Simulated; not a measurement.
# BClO (SMILES O=BCl): what the fields show

Input file:

```
crystal:
  periodic: [false, false, false]
  atoms:
    - {symbol: B, position_ang: [0.000000, 0.000000, -0.156908]}
    - {symbol: Cl, position_ang: [0.000000, 0.000000, 1.522897]}
    - {symbol: O, position_ang: [0.000000, 0.000000, -1.365989]}
basis:
  gaussian:
    orbitals: def2-TZVPD
hamiltonian:
  xc: {name: PBE0}
output: {forces: true, orbitals: {seedname: orbitals}}
```

Command:

```sh
dft run input.yaml --threads 1 --pin off --max-ram 2610MiB --events-out events.jsonl --progress --plain --runs-dir runs
```

Geometry: r2SCAN-D4/def2-TZVP.

The calculation used isolated molecule in a Gaussian basis; Kohn-Sham density functional theory, functional PBE0.

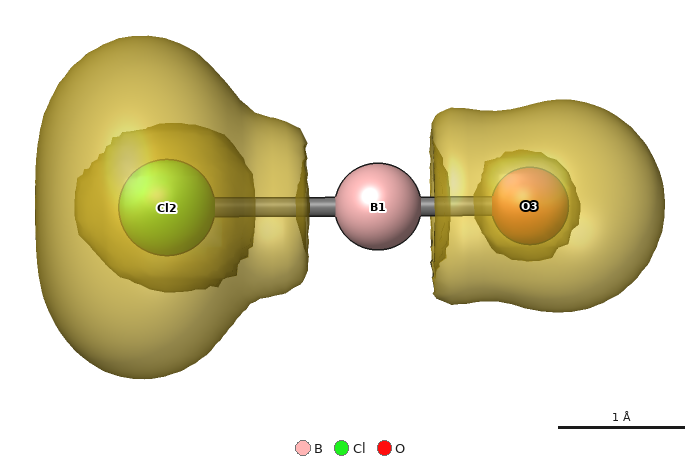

Figure 1. Isosurface of the electron localisation function at 0.75 (yellow), seen from one side. Core shells and regions of very low density are left out.

> Identify the bonds, lone pairs and shells in this picture.

The surface consists of one region on Cl in which the atom's valence shell and bonds are merged and one region on O in which the atom's valence shell and bonds are merged.


B–O (1.21 Å): the ELF peaks at about 0.80 between the atoms (a short, strongly polar bond). B–Cl (1.68 Å): the ELF peaks at about 0.90 between the atoms: a polar covalent bond.

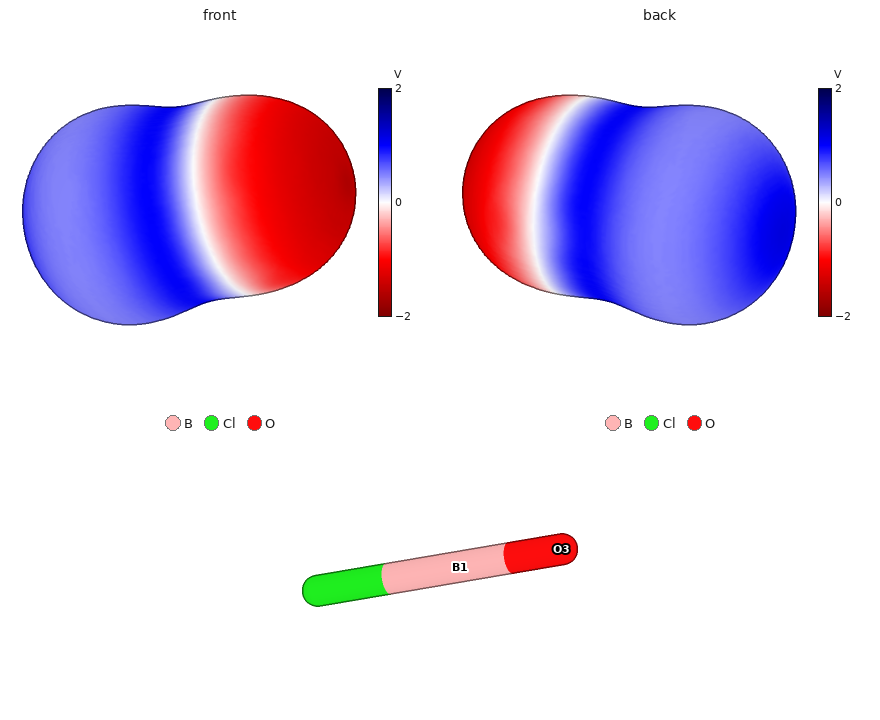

Figure 2. The electrostatic potential painted on the density surface at 0.001 e/bohr³, seen from the front and from behind; red is negative and blue positive. The bare structure is drawn below in the same view.

> Which sites attract a positive test charge, and which a negative one?

A positive charge is drawn to the negative regions and a negative charge to the positive ones. The most negative region (about −1.5 V) lies over O3, the most positive (about +1.1 V) over Cl2. Cl2 shows a σ-hole: about +1.1 V at the tip opposite its bond, against about +0.5 V on its flanks. O3 is a likely acceptor of a hydrogen bond.

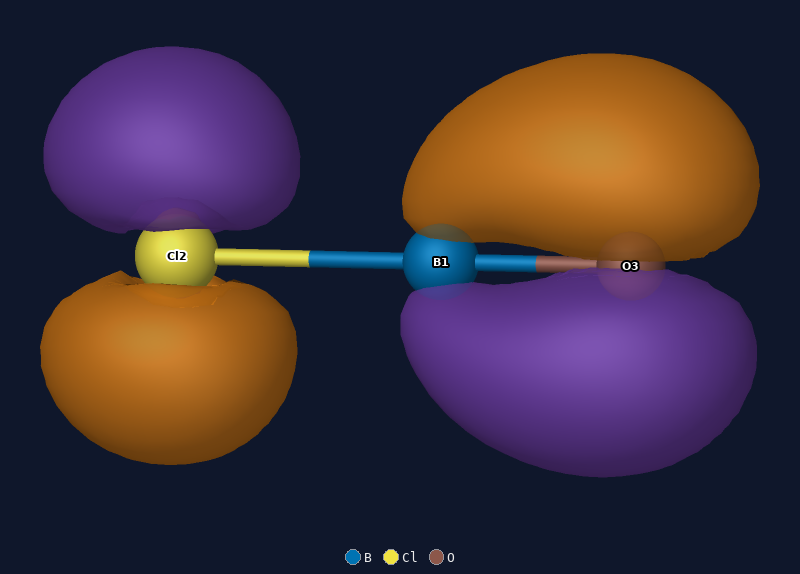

Figure 3. The HOMO at ±0.15 Å⁻³ᐟ² (orange and purple are the two phases), seen from one side.

> Describe this orbital and give its energy.

It lies mainly on O3 (about 55 %), Cl2 (about 30 %) and B1 (about 15 %). It is one of a degenerate set, so its orientation is arbitrary. Its energy is −9.96 eV.

Cost: the run behind this (3 atoms in its input) took 1.2 s (wall time) on one thread of Intel Xeon 6975P-C (Granite Rapids). The host was shared, so the time is rough. The program was a development build.
